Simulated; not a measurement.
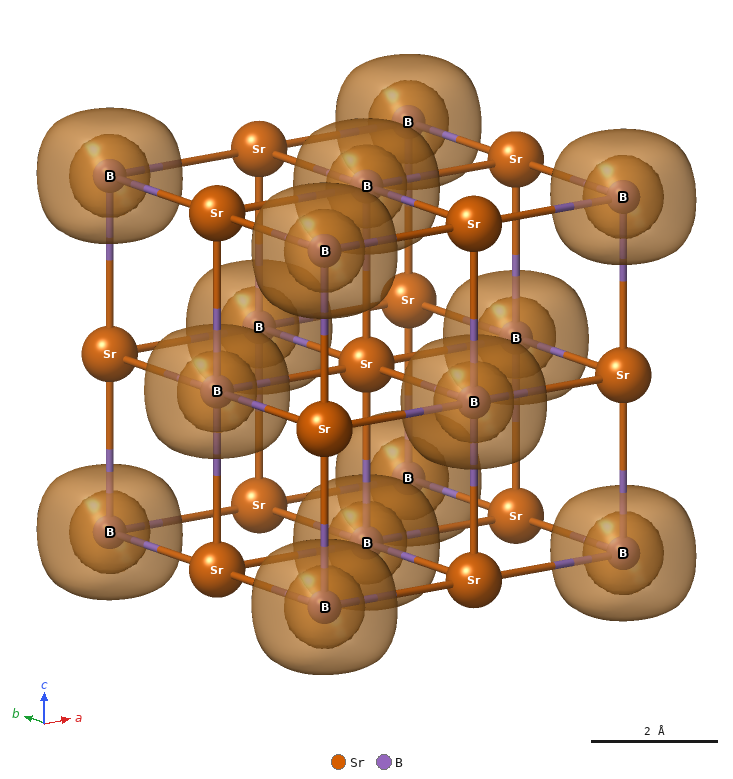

Figure 1: SrB. Isosurface of the electron localisation function at 0.75 (orange), seen at an oblique angle. Core shells and regions of very low density are left out. Sticks mark near contacts.

Space group Fm-3m; started from the rocksalt prototype, which need not be the ambient phase; computed without spin polarisation.

Level of theory: DFT PBEsol, scalar-relativistic, plane waves, PAW.

**Identify the bonds, lone pairs and shells in this picture.**

At this value the surface marks out four regions wrapped around B (the valence shell of each), counted in one cell of 8 atoms. Regions shared between cells count once.

Values along some short contacts:
Sr–B (2.94 Å): the ELF peaks at about 0.80 in the valence shell of B, 0.8 Å from its nucleus, and drops to about 0.10 between the two atoms.

Cost: the PBEsol single point behind this (2 atoms in its input) needed 11 s (wall time) on 4 threads of Intel Xeon at 2.5 GHz (Skylake/Cascade Lake), with a peak memory of 0.36 GiB. The host was shared, so the time is rough. The program was a development build.
